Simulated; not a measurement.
SrCl2O4

The calculation's input:

```
crystal:
  lattice:
    - [2.98995, -6.37595, 0.0]
    - [2.98995, 6.37595, 0.0]
    - [0.0, 0.0, 5.9787]
  atoms:
    - { symbol: Sr, position: [0.5, 0.5, 0.0] }
    - { symbol: Sr, position: [0.0, 0.0, 0.5] }
    - { symbol: Cl, position: [0.1754, 0.8246, 0.0] }
    - { symbol: Cl, position: [0.8246, 0.1754, 0.0] }
    - { symbol: Cl, position: [0.3246, 0.6754, 0.5] }
    - { symbol: Cl, position: [0.6754, 0.3246, 0.5] }
    - { symbol: O, position: [0.9496, 0.739, 0.8505] }
    - { symbol: O, position: [0.0504, 0.261, 0.8505] }
    - { symbol: O, position: [0.739, 0.9496, 0.1495] }
    - { symbol: O, position: [0.261, 0.0504, 0.1495] }
    - { symbol: O, position: [0.5504, 0.761, 0.6495] }
    - { symbol: O, position: [0.4496, 0.239, 0.6495] }
    - { symbol: O, position: [0.761, 0.5504, 0.3505] }
    - { symbol: O, position: [0.239, 0.4496, 0.3505] }
kpoints:
  mp_grid: { grid: [6, 6, 5] }
scf:
  occupations: { method: fermi_dirac, width: 0.05 }
hamiltonian:
  xc: pbe
  pseudopotentials: { kind: paw }
output:
  forces: true
  stress: true
  populations: true
  efg:
    quadrupole_moments_barn: { Sr: 0.305, Cl: -0.08112, O: -0.02558 }
    contact_densities: true
  write_density: true
  write_potential: true
  elf: true
  volumetric_format: npy
relax:
  f_tol: 0.02
  max_steps: 60
```

Launched as:

```sh
dft run input.yaml --threads 1 --pin off --max-ram 3072MiB --backend cpu --events-out ev --progress --plain --runs-dir out
```

Below, planes, directions and counts refer to the conventional cell (a = 5.98 Å, b = 12.75 Å, c = 5.98 Å, α = 90.00°, β = 90.00°, γ = 90.00°).

The fields are those of the run's last geometry, not of the input's.

Space group Ccce.

These are results of DFT, PBE, plane-wave PAW, default files, scalar-relativistic, not measurements.

The density is the valence pseudo-density of a PAW calculation; it isn't the true density close to the nuclei.

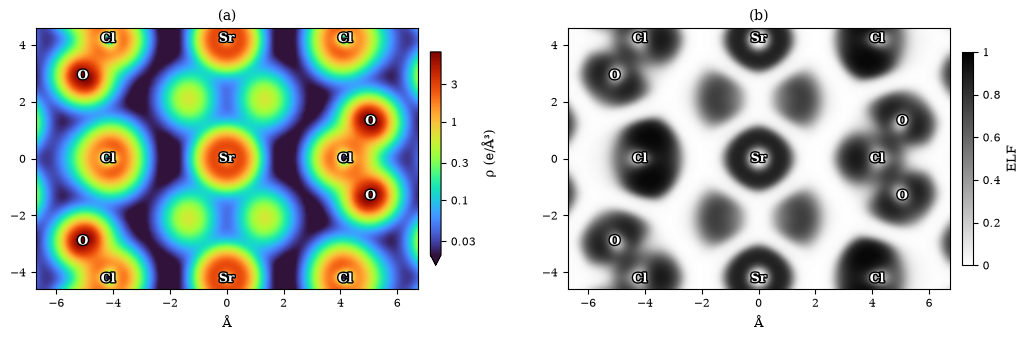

Figure 1. (a) valence electron density; (b) ELF on the (101̄) plane of the conventional cell.

Question: What do the fields say about this system?

Answer: Atoms in the plane: Sr, Cl and O. Atoms just off the plane (O, 0.8 Å away) can leave unmarked features too. Cl–O (1.59 Å): the density is about 1.8 e/Å³ at the midpoint; the ELF peaks at about 0.75 between the atoms (localised, covalent bonding). Between the atoms the lowest density in this plane is 0.01 e/Å³. The ELF also peaks beside Cl, away from the bonds: lone-pair regions. The features right at Sr lie inside the PAW spheres, where the map follows smoothed inner orbitals and isn't to be read closely.

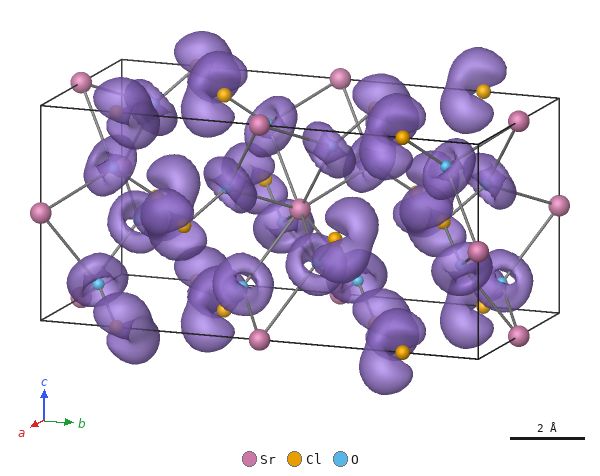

Figure 2. Isosurface of the ELF at 0.8 (purple), seen slightly off an axis. Core shells and regions of very low density are left out. Sticks mark near contacts.

Question: Identify the bonds, lone pairs and shells in this picture.

Answer: At this value the surface marks out eight lobes on Cl, pointing away from the bonds (lone pairs, which may merge into one lobe) and 16 regions wrapped around O (the valence shell of each), counted in one cell of 28 atoms. Regions shared between cells count once. Profiles from the grid: Sr–O (2.61 Å): the ELF is about 0.05 at the midpoint (a largely ionic contact).

Question: Metal or insulator at this level of theory?

Answer: It is gapped, with a Kohn–Sham gap of 2.3 eV on the k-point mesh, an upper bound to the gap of this method.

The run behind this (14 atoms in its input) needed 2.8 min (wall time) on one thread of Arm Neoverse V2, with a peak memory of 0.75 GiB. The host was shared with other jobs. The program was a development build.
